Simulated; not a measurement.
Os16O3: geometry relaxation (part 4 of 5)

Os16O3 (slab, 19 atoms in the cell); DFT PBE+D3(BJ), scalar-relativistic, plane waves, PAW, no spin polarisation; cutoff 420 eV, 4×4×1 k-mesh, Gaussian smearing of 0.1 eV. The structure derives from an entry of the Crystallography Open Database. The input holds or restrains some coordinates. It belongs to a series of runs on one base structure; here: 1 O3 a cell, flat, over a bridge Os-Os site.

Geometry of the input (Å; fractional positions):
```
5.4699  0.0000  0.0000
-2.7350  4.7371  0.0000
0.0000  0.0000  24.4902
Os 0.3333  0.1667  0.3267
Os 0.3333  0.6667  0.3267
Os 0.8333  0.1667  0.3267
Os 0.8333  0.6667  0.3267
Os 0.1667  0.3333  0.4150
Os 0.1667  0.8333  0.4150
Os 0.6667  0.3333  0.4150
Os 0.6667  0.8333  0.4150
Os 0.3333  0.1667  0.5040
Os 0.3333  0.6667  0.5040
Os 0.8333  0.1667  0.5040
Os 0.8333  0.6667  0.5040
Os 0.1667  0.3333  0.5898
Os 0.1667  0.8333  0.5898
Os 0.6667  0.3333  0.5898
Os 0.6667  0.8333  0.5898
O  0.4167  0.8333  0.7082
O  0.6473  1.0967  0.7082
O  0.8864  1.1265  0.7082
```

## Trajectory as extended XYZ, continued
```
19
Lattice="5.4699 0.0000 0.0000 -2.7350 4.7371 0.0000 0.0000 0.0000 24.4902" Properties=species:S:1:pos:R:3:forces:R:3 step=17 energy=-183849.77117
Os    1.3675    0.7895    8.0000    0.2307   0.0718   0.7808
Os    0.0000    3.1581    8.0000   -0.0420  -0.0264   0.7107
Os    4.1024    0.7895    8.0000   -0.2119   0.1051   0.7178
Os    2.7350    3.1581    8.0000    0.0618  -0.1430   0.9990
Os    0.0000    1.5790   10.1634    0.1031   0.1451  -0.3816
Os   -1.3675    3.9476   10.1634    0.1293   0.0657  -0.8968
Os    2.7350    1.5790   10.1634    0.0617   0.0293  -1.2796
Os    1.3675    3.9476   10.1634   -0.0354   0.0334  -0.5336
Os    1.3933    0.8231   12.3305   -0.0857   0.1656  -0.0189
Os    0.0192    3.1740   12.3463   -0.0294   0.0381  -0.2127
Os    4.1356    0.8083   12.3448    0.0450   0.1977   0.0051
Os    2.7504    3.1858   12.3331    0.0235   0.0064   0.1962
Os    0.0093    1.5458   14.5379   -0.0958   0.3299   0.2060
Os   -1.4021    4.0760   14.4475   -0.4111  -0.1230  -0.3512
Os    2.8001    1.6286   14.4886   -0.1510   0.0396  -0.4846
Os    1.4386    3.9921   14.4468    0.5505   0.4753   0.0292
O    -0.0179    3.4098   15.6761    0.2739  -0.7268  -0.2236
O     0.6654    6.3027   16.3335   -0.3372  -0.0359   0.6556
O     1.9997    5.8071   16.3651   -0.0805  -0.6474   0.0821
19
Lattice="5.4699 0.0000 0.0000 -2.7350 4.7371 0.0000 0.0000 0.0000 24.4902" Properties=species:S:1:pos:R:3:forces:R:3 step=18 energy=-183849.87444
Os    1.3675    0.7895    8.0000    0.2293   0.0728   0.7892
Os    0.0000    3.1581    8.0000   -0.0186   0.0317   0.6722
Os    4.1024    0.7895    8.0000   -0.2361   0.0774   0.6635
Os    2.7350    3.1581    8.0000    0.0619  -0.1537   1.0568
Os    0.0000    1.5790   10.1634    0.1005   0.2857  -0.4352
Os   -1.3675    3.9476   10.1634    0.0497   0.1983  -0.9455
Os    2.7350    1.5790   10.1634    0.0675   0.1190  -1.2768
Os    1.3675    3.9476   10.1634    0.0401   0.2398  -0.4923
Os    1.3793    0.8539   12.3339   -0.0323   0.0043   0.0497
Os    0.0247    3.1988   12.3295   -0.0050   0.0947  -0.0274
Os    4.1455    0.8461   12.3480   -0.0363  -0.0800  -0.0542
Os    2.7506    3.1999   12.3458   -0.0856  -0.1365  -0.2089
Os    0.0035    1.5890   14.5763    0.2313  -1.3475  -1.1464
Os   -1.4241    4.0647   14.4090    0.6038  -0.2050   0.4948
Os    2.7751    1.6375   14.4652    0.0113   0.0880   0.2876
Os    1.4953    4.0648   14.4489   -0.4506  -0.2226   0.6795
O     0.0352    3.2409   15.5985   -0.1005   1.4941   0.6542
O     0.5977    6.2808   16.3793    0.0108  -0.2613  -0.1728
O     1.9222    5.6463   16.3675   -0.4409  -0.2991  -0.5877
19
Lattice="5.4699 0.0000 0.0000 -2.7350 4.7371 0.0000 0.0000 0.0000 24.4902" Properties=species:S:1:pos:R:3:forces:R:3 step=20 energy=-183850.23114
Os    1.3675    0.7895    8.0000    0.2139   0.0169   0.9556
Os    0.0000    3.1581    8.0000   -0.0921   0.0421   0.6679
Os    4.1024    0.7895    8.0000   -0.2280   0.1545   0.5600
Os    2.7350    3.1581    8.0000    0.1012  -0.1931   0.9574
Os    0.0000    1.5790   10.1634    0.0359   0.1673  -0.3810
Os   -1.3675    3.9476   10.1634   -0.0016   0.0551  -1.1391
Os    2.7350    1.5790   10.1634    0.0707   0.0749  -1.2070
Os    1.3675    3.9476   10.1634   -0.0294   0.0291  -0.3563
Os    1.3723    0.8175   12.3344   -0.0534   0.0568   0.0313
Os    0.0124    3.1706   12.3288   -0.0287   0.0678  -0.0296
Os    4.1273    0.7988   12.3375   -0.0500  -0.0293  -0.0850
Os    2.7296    3.1766   12.3450   -0.0387   0.0808  -0.1005
Os    0.0111    1.5235   14.5046   -0.0194   0.1696   0.0656
Os   -1.4051    4.0177   14.4268   -0.0155  -0.1697  -0.0830
Os    2.7454    1.6169   14.4475    0.1456  -0.1858   0.2616
Os    1.4521    4.0421   14.5164    0.0765  -0.1469  -0.1000
O    -0.0207    3.2285   15.6527   -0.0597  -0.1091  -0.0377
O     0.5576    6.0714   16.3320   -0.1650   0.0856   0.0155
O     1.8376    5.3238   16.1906    0.1378  -0.1661   0.0050
19
Lattice="5.4699 0.0000 0.0000 -2.7350 4.7371 0.0000 0.0000 0.0000 24.4902" Properties=species:S:1:pos:R:3:forces:R:3 step=21 energy=-183850.24852
Os    1.3675    0.7895    8.0000    0.2178  -0.0159   0.9642
Os    0.0000    3.1581    8.0000   -0.1060   0.0549   0.6831
Os    4.1024    0.7895    8.0000   -0.2304   0.1337   0.5488
Os    2.7350    3.1581    8.0000    0.1210  -0.1800   0.9519
Os    0.0000    1.5790   10.1634    0.0221   0.0317  -0.3940
Os   -1.3675    3.9476   10.1634   -0.0528   0.0278  -1.1213
Os    2.7350    1.5790   10.1634    0.0466  -0.0639  -1.2294
Os    1.3675    3.9476   10.1634   -0.0357  -0.0933  -0.4670
Os    1.3698    0.8020   12.3417   -0.0479  -0.0862  -0.0005
Os    0.0112    3.1516   12.3215   -0.1091  -0.1000   0.0704
Os    4.1203    0.7640   12.3335    0.0665   0.1407   0.0092
Os    2.7198    3.1419   12.3349    0.1055   0.0242   0.0803
Os   -0.0024    1.4699   14.5132    0.1377   0.1027  -0.0334
Os   -1.4102    3.9581   14.4105    0.1459  -0.0012   0.1291
Os    2.7692    1.5504   14.4738   -0.3104   0.1238   0.0216
Os    1.4543    3.9747   14.5105   -0.1151  -0.0320   0.0191
O    -0.0365    3.1664   15.6499   -0.0115  -0.0299  -0.0512
O     0.5330    5.9822   16.3487   -0.0311   0.0231  -0.2409
O     1.8570    5.2211   16.1840    0.1871  -0.0594   0.0604
19
Lattice="5.4699 0.0000 0.0000 -2.7350 4.7371 0.0000 0.0000 0.0000 24.4902" Properties=species:S:1:pos:R:3:forces:R:3 step=22 energy=-183850.25965
Os    1.3675    0.7895    8.0000    0.2226  -0.0157   0.9657
Os    0.0000    3.1581    8.0000   -0.1098   0.0630   0.6893
Os    4.1024    0.7895    8.0000   -0.2386   0.1362   0.5451
Os    2.7350    3.1581    8.0000    0.1235  -0.1870   0.9565
Os    0.0000    1.5790   10.1634    0.0370   0.0476  -0.3964
Os   -1.3675    3.9476   10.1634   -0.0441   0.0158  -1.1476
Os    2.7350    1.5790   10.1634    0.0332  -0.0431  -1.2101
Os    1.3675    3.9476   10.1634   -0.0452  -0.0939  -0.4131
Os    1.3678    0.7985   12.3415   -0.0037  -0.0312  -0.0227
Os    0.0077    3.1502   12.3243   -0.0150  -0.0325   0.0148
Os    4.1208    0.7714   12.3335    0.0108   0.0385  -0.0153
Os    2.7230    3.1469   12.3382    0.0264  -0.0215   0.0261
Os    0.0060    1.4731   14.5076    0.0241   0.0108   0.0117
Os   -1.4037    3.9572   14.4189    0.0080   0.0414  -0.0265
Os    2.7582    1.5558   14.4710    0.0058   0.0210   0.1273
Os    1.4542    3.9769   14.5091   -0.0146   0.0106  -0.0219
O    -0.0304    3.1632   15.6487    0.0020  -0.0068   0.0233
O     0.5494    5.9818   16.3285   -0.1775   0.1027  -0.0462
O     1.8807    5.2129   16.1775    0.1548  -0.0561  -0.0600
19
Lattice="5.4699 0.0000 0.0000 -2.7350 4.7371 0.0000 0.0000 0.0000 24.4902" Properties=species:S:1:pos:R:3:forces:R:3 step=24 energy=-183850.38793
Os    1.3675    0.7895    8.0000    0.2250  -0.0581   0.9742
Os    0.0000    3.1581    8.0000   -0.1687   0.1008   0.7668
Os    4.1024    0.7895    8.0000   -0.2522   0.1423   0.5341
Os    2.7350    3.1581    8.0000    0.1624  -0.1721   0.9638
Os    0.0000    1.5790   10.1634    0.0880   0.0681  -0.4527
Os   -1.3675    3.9476   10.1634   -0.0501   0.0126  -1.1809
Os    2.7350    1.5790   10.1634    0.0285  -0.0482  -1.1932
Os    1.3675    3.9476   10.1634   -0.0555  -0.1420  -0.4231
Os    1.3678    0.7943   12.3440    0.0751  -0.0189  -0.0999
Os    0.0047    3.1466   12.3262    0.0567   0.0256  -0.0709
Os    4.1182    0.7775   12.3309   -0.0376  -0.0567  -0.0780
Os    2.7260    3.1456   12.3405    0.0047  -0.0374  -0.0381
Os    0.0151    1.4698   14.5028   -0.1773  -0.2092   0.2581
Os   -1.3909    3.9473   14.4255   -0.1696   0.1223  -0.0545
Os    2.7509    1.5573   14.4929    0.2768  -0.1361   0.9420
Os    1.4556    3.9691   14.5069    0.1107   0.2094   0.1271
O    -0.0257    3.1530   15.6518    0.0440  -0.0033   0.0332
O     0.5142    5.9897   16.2933   -1.3882   0.8335  -0.4948
O     1.9741    5.1459   16.1381    1.2283  -0.6330  -0.5131
19
Lattice="5.4699 0.0000 0.0000 -2.7350 4.7371 0.0000 0.0000 0.0000 24.4902" Properties=species:S:1:pos:R:3:forces:R:3 step=25 energy=-183851.08292
Os    1.3675    0.7895    8.0000    0.2574  -0.0473   0.9349
Os    0.0000    3.1581    8.0000   -0.1841   0.1114   0.8206
Os    4.1024    0.7895    8.0000   -0.2809   0.1597   0.6070
Os    2.7350    3.1581    8.0000    0.1724  -0.2111   0.9253
Os    0.0000    1.5790   10.1634    0.1018   0.0620  -0.4782
Os   -1.3675    3.9476   10.1634   -0.0168  -0.0350  -1.1547
Os    2.7350    1.5790   10.1634    0.0172  -0.0676  -1.2008
Os    1.3675    3.9476   10.1634   -0.0866  -0.1803  -0.4049
Os    1.3674    0.7821   12.3456    0.1655   0.0318  -0.2784
Os    0.0004    3.1386   12.3294    0.1559   0.0971  -0.0753
Os    4.1149    0.7811   12.3300   -0.1377  -0.1663  -0.0433
Os    2.7311    3.1418   12.3450   -0.0789  -0.0546  -0.2039
Os    0.0289    1.4520   14.4941   -0.4159  -0.3243   0.5341
Os   -1.3753    3.9305   14.4407   -0.5149   0.2784  -0.0910
Os    2.7314    1.5571   14.5203    0.4992  -0.1962   1.8475
Os    1.4594    3.9536   14.5056    0.3370   0.4121   0.1257
O    -0.0148    3.1401   15.6560    0.0797  -0.1415   0.0718
O     0.4169    6.0304   16.2562   -1.9138   1.1709  -0.9528
O     2.1248    5.0350   16.0836    1.8433  -0.8989  -0.9846
19
Lattice="5.4699 0.0000 0.0000 -2.7350 4.7371 0.0000 0.0000 0.0000 24.4902" Properties=species:S:1:pos:R:3:forces:R:3 step=26 energy=-183851.71261
Os    1.3675    0.7895    8.0000    0.2850   0.0250   0.9280
Os    0.0000    3.1581    8.0000   -0.0994   0.0637   0.8054
Os    4.1024    0.7895    8.0000   -0.2988   0.1732   0.6806
Os    2.7350    3.1581    8.0000    0.1275  -0.2723   0.9172
Os    0.0000    1.5790   10.1634    0.0504   0.0840  -0.4929
Os   -1.3675    3.9476   10.1634    0.0440  -0.0893  -1.0010
Os    2.7350    1.5790   10.1634   -0.0309  -0.0475  -1.3015
Os    1.3675    3.9476   10.1634   -0.1505  -0.1698  -0.4071
Os    1.3687    0.7758   12.3430    0.1691   0.1001  -0.3090
Os   -0.0018    3.1356   12.3329    0.2367   0.0835  -0.1195
Os    4.1105    0.7839   12.3307   -0.1386  -0.2082   0.1171
Os    2.7339    3.1399   12.3448   -0.1339  -0.0752  -0.2754
Os    0.0377    1.4397   14.4903   -0.4176  -0.1157   0.1743
Os   -1.3711    3.9247   14.4525   -0.8603   0.4381  -0.1312
Os    2.7211    1.5579   14.5531    0.3093  -0.0380   0.1935
Os    1.4677    3.9461   14.5018    0.1715   0.2597  -0.3331
O    -0.0050    3.1303   15.6586    0.1510  -0.1914   0.1441
O     0.3011    6.0939   16.2369   -0.8360   0.5259   0.7763
O     2.2839    4.9336   16.0225    1.4217  -0.5459  -0.3669
19
Lattice="5.4699 0.0000 0.0000 -2.7350 4.7371 0.0000 0.0000 0.0000 24.4902" Properties=species:S:1:pos:R:3:forces:R:3 step=28 energy=-183852.46116
Os    1.3675    0.7895    8.0000    0.3102   0.1495   0.8850
Os    0.0000    3.1581    8.0000   -0.0233   0.0131   0.9147
Os    4.1024    0.7895    8.0000   -0.3068   0.1821   0.8245
Os    2.7350    3.1581    8.0000    0.0308  -0.3494   0.8787
Os    0.0000    1.5790   10.1634   -0.0032   0.0814  -0.6755
Os   -1.3675    3.9476   10.1634    0.1169  -0.1110  -0.7616
Os    2.7350    1.5790   10.1634   -0.0068  -0.0440  -1.4295
Os    1.3675    3.9476   10.1634   -0.1356  -0.1081  -0.6438
Os    1.3810    0.7866   12.3343    0.0408   0.0214   0.0244
Os   -0.0003    3.1455   12.3252    0.0382   0.0200  -0.1734
Os    4.0966    0.7852   12.3395   -0.1177   0.0384   0.0255
Os    2.7337    3.1336   12.3338    0.0403  -0.0411  -0.0356
Os    0.0170    1.4569   14.4754   -0.1033   0.1656  -0.0421
Os   -1.4260    3.9631   14.4636   -0.3701   0.2244   0.2146
Os    2.7333    1.5630   14.6534    0.2053  -0.1095  -0.2279
Os    1.4637    3.9621   14.4704   -0.1824   0.0856  -0.0328
O     0.0036    3.1384   15.6553    0.0468  -0.0516  -0.0440
O     0.1344    6.2093   16.3553   -0.2012   0.1249   0.4959
O     2.6337    4.7666   15.9494    0.6199  -0.2910  -0.1986
19
Lattice="5.4699 0.0000 0.0000 -2.7350 4.7371 0.0000 0.0000 0.0000 24.4902" Properties=species:S:1:pos:R:3:forces:R:3 step=29 energy=-183852.54496
Os    1.3675    0.7895    8.0000    0.3136   0.1809   0.8698
Os    0.0000    3.1581    8.0000   -0.0009   0.0003   0.9232
Os    4.1024    0.7895    8.0000   -0.3136   0.1814   0.8670
Os    2.7350    3.1581    8.0000    0.0010  -0.3626   0.8692
Os    0.0000    1.5790   10.1634    0.0059   0.0929  -0.6952
Os   -1.3675    3.9476   10.1634    0.0947  -0.0561  -0.6964
Os    2.7350    1.5790   10.1634    0.0039  -0.0052  -1.4469
Os    1.3675    3.9476   10.1634   -0.0822  -0.0540  -0.6939
Os    1.3834    0.7964   12.3382    0.0017   0.0089  -0.0105
Os    0.0013    3.1566   12.3151   -0.0021   0.0042  -0.0312
Os    4.0892    0.7969   12.3384   -0.0050   0.0021  -0.0008
Os    2.7362    3.1402   12.3378   -0.0039  -0.0050  -0.0091
Os    0.0034    1.4848   14.4716   -0.0170   0.0730  -0.0618
Os   -1.4456    3.9914   14.4707    0.0659  -0.0353  -0.0527
Os    2.7375    1.5767   14.6710    0.0067  -0.0050  -0.0119
Os    1.4497    3.9905   14.4711   -0.0666  -0.0250  -0.0575
O     0.0014    3.1565   15.6541    0.0057  -0.0044   0.0417
O     0.0126    6.3050   16.3875   -0.0164   0.0143   0.0948
O     2.7356    4.7357   15.9272    0.0079  -0.0047   0.1021
19
Lattice="5.4699 0.0000 0.0000 -2.7350 4.7371 0.0000 0.0000 0.0000 24.4902" Properties=species:S:1:pos:R:3:forces:R:3 step=30 energy=-183852.54484 accepted=F
Os    1.3675    0.7895    8.0000    0.3215   0.1857   0.8750
Os    0.0000    3.1581    8.0000    0.0002  -0.0002   0.9305
Os    4.1024    0.7895    8.0000   -0.3214   0.1856   0.8749
Os    2.7350    3.1581    8.0000    0.0000  -0.3713   0.8751
Os    0.0000    1.5790   10.1634   -0.0003   0.0839  -0.6931
Os   -1.3675    3.9476   10.1634    0.0732  -0.0420  -0.6934
Os    2.7350    1.5790   10.1634    0.0004  -0.0009  -1.4434
Os    1.3675    3.9476   10.1634   -0.0731  -0.0413  -0.6935
Os    1.3828    0.7984   12.3397   -0.0052  -0.0043  -0.0239
Os    0.0001    3.1580   12.3111   -0.0001  -0.0011   0.0056
Os    4.0872    0.7983   12.3398    0.0074  -0.0044  -0.0240
Os    2.7349    3.1403   12.3396    0.0015   0.0064  -0.0217
Os    0.0003    1.4934   14.4720   -0.0006  -0.0752   0.0773
Os   -1.4411    3.9898   14.4716   -0.0714   0.0446   0.0810
Os    2.7354    1.5786   14.6849   -0.0023   0.0017   0.0146
Os    1.4418    3.9900   14.4719    0.0645   0.0404   0.0778
O     0.0001    3.1582   15.6706    0.0020  -0.0038  -0.1370
O     0.0008    6.3155   16.4027   -0.0006   0.0000  -0.0338
O     2.7346    4.7373   15.9282    0.0044  -0.0037  -0.0480
19
Lattice="5.4699 0.0000 0.0000 -2.7350 4.7371 0.0000 0.0000 0.0000 24.4902" Properties=species:S:1:pos:R:3:forces:R:3 step=32 energy=-183852.54485 accepted=F
Os    1.3675    0.7895    8.0000    0.3212   0.1856   0.8748
Os    0.0000    3.1581    8.0000    0.0001  -0.0002   0.9315
Os    4.1024    0.7895    8.0000   -0.3210   0.1854   0.8750
Os    2.7350    3.1581    8.0000   -0.0001  -0.3710   0.8750
Os    0.0000    1.5790   10.1634   -0.0002   0.0839  -0.6931
Os   -1.3675    3.9476   10.1634    0.0736  -0.0422  -0.6935
Os    2.7350    1.5790   10.1634    0.0007  -0.0010  -1.4423
Os    1.3675    3.9476   10.1634   -0.0729  -0.0414  -0.6935
Os    1.3828    0.7983   12.3397   -0.0039  -0.0031  -0.0249
Os    0.0001    3.1580   12.3112    0.0007  -0.0014   0.0054
Os    4.0872    0.7983   12.3399    0.0061  -0.0039  -0.0253
Os    2.7350    3.1403   12.3396    0.0009   0.0048  -0.0226
Os    0.0004    1.4933   14.4719   -0.0005  -0.0738   0.0788
Os   -1.4410    3.9898   14.4716   -0.0707   0.0444   0.0822
Os    2.7355    1.5786   14.6855   -0.0022   0.0017   0.0016
Os    1.4420    3.9899   14.4718    0.0631   0.0396   0.0791
O     0.0002    3.1582   15.6705    0.0019  -0.0038  -0.1369
O     0.0011    6.3153   16.4029   -0.0007   0.0001  -0.0236
O     2.7348    4.7373   15.9282    0.0040  -0.0035  -0.0477
19
Lattice="5.4699 0.0000 0.0000 -2.7350 4.7371 0.0000 0.0000 0.0000 24.4902" Properties=species:S:1:pos:R:3:forces:R:3 step=33 energy=-183852.54609
Os    1.3675    0.7895    8.0000    0.3150   0.1819   0.8691
Os    0.0000    3.1581    8.0000   -0.0003   0.0002   0.9268
Os    4.1024    0.7895    8.0000   -0.3148   0.1819   0.8688
Os    2.7350    3.1581    8.0000    0.0002  -0.3639   0.8688
Os    0.0000    1.5790   10.1634    0.0032   0.0873  -0.7033
Os   -1.3675    3.9476   10.1634    0.0851  -0.0502  -0.7032
Os    2.7350    1.5790   10.1634    0.0038  -0.0042  -1.4517
Os    1.3675    3.9476   10.1634   -0.0765  -0.0486  -0.7029
Os    1.3832    0.7971   12.3378   -0.0004   0.0022  -0.0016
Os    0.0009    3.1572   12.3127   -0.0003   0.0002   0.0034
Os    4.0884    0.7973   12.3381   -0.0013   0.0006   0.0013
Os    2.7358    3.1401   12.3376   -0.0009  -0.0009  -0.0014
Os    0.0021    1.4875   14.4709   -0.0048   0.0019  -0.0052
Os   -1.4437    3.9907   14.4705    0.0001   0.0014  -0.0034
Os    2.7369    1.5771   14.6775   -0.0008   0.0011   0.0240
Os    1.4471    3.9904   14.4707   -0.0031   0.0043  -0.0042
O     0.0015    3.1565   15.6571    0.0011  -0.0009   0.0066
O     0.0070    6.3098   16.3951   -0.0083   0.0070   0.0036
O     2.7360    4.7357   15.9292    0.0029  -0.0012   0.0043
```

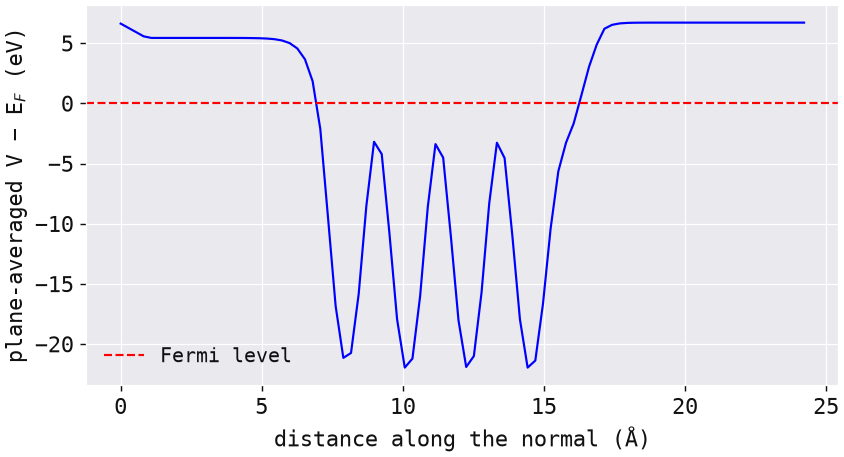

Plane average of the electrostatic potential energy of an electron across the cell, from the Fermi level. The vacuum level lies 6.72 eV above the Fermi level on the upper side and 5.44 eV on the lower.

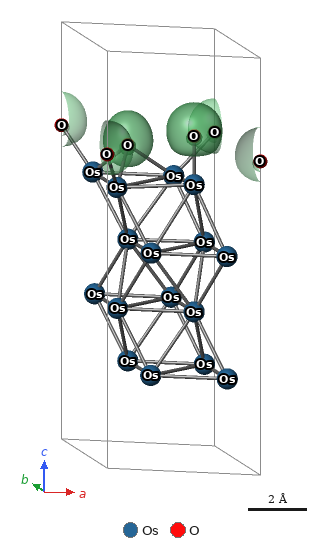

Isosurface of the electron localisation function at 0.6 (green), seen slightly off an axis. Core shells and regions of very low density are left out. Sticks mark near contacts. Counts are for one cell; the picture repeats the cell along the surface. Along the contacts the grid gives the following. Os–O (1.72 Å): the ELF peaks at about 0.75 in the valence shell of O, 0.5 Å from its nucleus, and drops to about 0.35 between the two atoms. Os–Os (2.58 Å): the ELF is about 0.45 at the midpoint; no shared electron pair. In a PAW calculation such maps are meaningful between the atoms, not at the nuclei.

The PBE+D3(BJ) relaxation behind this (19 atoms in its input) took 5.2 min on 4 threads of AMD EPYC 9R45 (Zen 5), with a peak memory of 2.6 GiB. Command: `dft run input.yaml --threads 4 --pin off --max-ram 10240MiB --backend cpu --events-out ev --progress --plain --runs-dir out`. The host was shared, and the program was a development build.
